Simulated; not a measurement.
CH3BLi2

Input file:

```
crystal:
  periodic: [false, false, false]
  atoms:
    - {symbol: C, position_ang: [-0.268244, -1.095732, 0.198861]}
    - {symbol: B, position_ang: [0.533023, -0.662812, 1.170538]}
    - {symbol: Li, position_ang: [-1.273646, 0.738519, -0.451799]}
    - {symbol: Li, position_ang: [0.796358, -0.042228, -1.334481]}
    - {symbol: H, position_ang: [-0.857793, -1.814570, -0.340580]}
    - {symbol: H, position_ang: [1.237822, -0.132837, 1.944808]}
    - {symbol: H, position_ang: [-0.290799, 1.215269, -1.816828]}
basis:
  gaussian: {orbitals: def2-TZVPD}
hamiltonian: {xc: pbe0}
output: {forces: true, orbitals: {seedname: orbitals}}
```

Run with:

```sh
dft run input.yaml --threads 2 --pin off --max-ram 4350MiB --events-out events.jsonl --progress --plain --runs-dir runs
```

Geometry: B3LYP-D4/def2-TZVP.

These are results of an electronic-structure code, isolated molecule in a Gaussian basis; Kohn-Sham density functional theory, functional PBE0, not measurements.

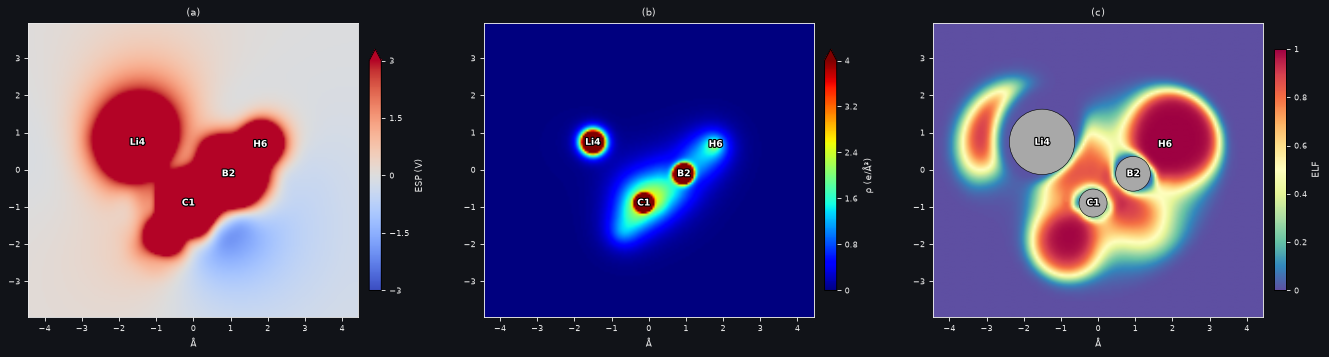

Figure 1. (a) electrostatic potential; (b) total electron density; (c) ELF on the plane of atoms B2, C1 and Li4. Grey discs cover the atomic cores in the ELF map.

What does the map show?

Answer. The plane passes through C, B, Li and H nuclei.
C–B (1.33 Å): ρ at the midpoint is about 1.9 e/Å³; the ELF peaks at about 0.85 between the atoms, as expected for a covalent bond.
C–Li (2.14 Å): ρ is about 0.31 e/Å³ halfway; the ELF peaks at about 0.85 in the valence shell of C, 0.9 Å from its nucleus, and is about 0.75 at the midpoint.
B–H (1.17 Å): ρ is about 1.3 e/Å³ halfway; the ELF climbs to about 1 towards the hydrogen, as it does in any bond to H; a covalent bond by its length.
In this plane, outside the dense part of the molecule, the potential is most negative (−1.9 V) near C1.

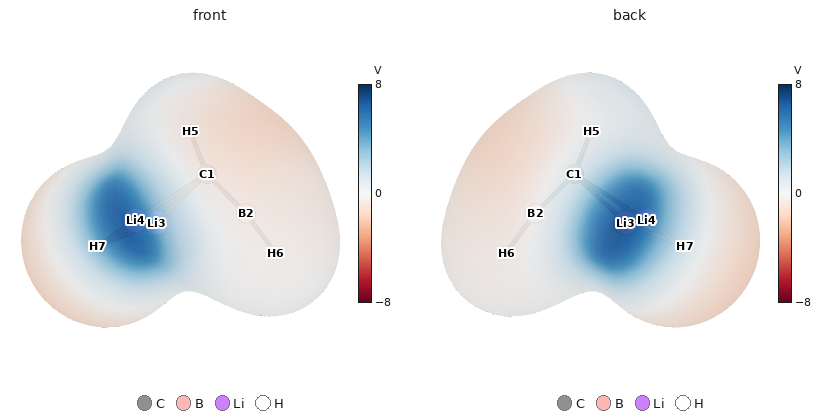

Figure 2. The molecular electrostatic potential painted on the density surface at 0.001 e/bohr³, seen from the front and from behind; red is negative and blue positive.

Where is the surface potential most negative and most positive?

Answer. The most negative region (about −1.4 V, or −32 kcal/mol for a unit charge) lies over H7, the most positive (about +6.7 V, or +155 kcal/mol for a unit charge) over Li3 and Li4.

How polar is the molecule by this calculation?

Answer. Its dipole moment is 1.24 D.

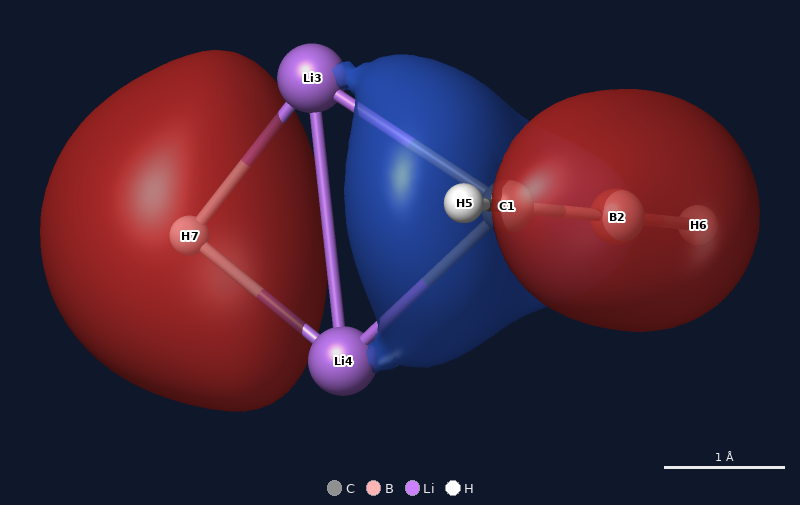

Figure 3. One frontier orbital at ±0.1 Å⁻³ᐟ² (blue and red are the two phases), seen from one side.

Which orbital is it: HOMO or LUMO?

Answer. The HOMO, at −6.06 eV. Its weight (Hirshfeld) is mainly on H7 (about 35 %), C1 (about 30 %), B2 (about 15 %), Li3 (about 10 %) and Li4 (about 10 %).

Cost: the run behind this (7 atoms in its input) took 1.9 s (wall time) on 2 threads of Arm Neoverse V2. The host was shared, and the program was a development build.
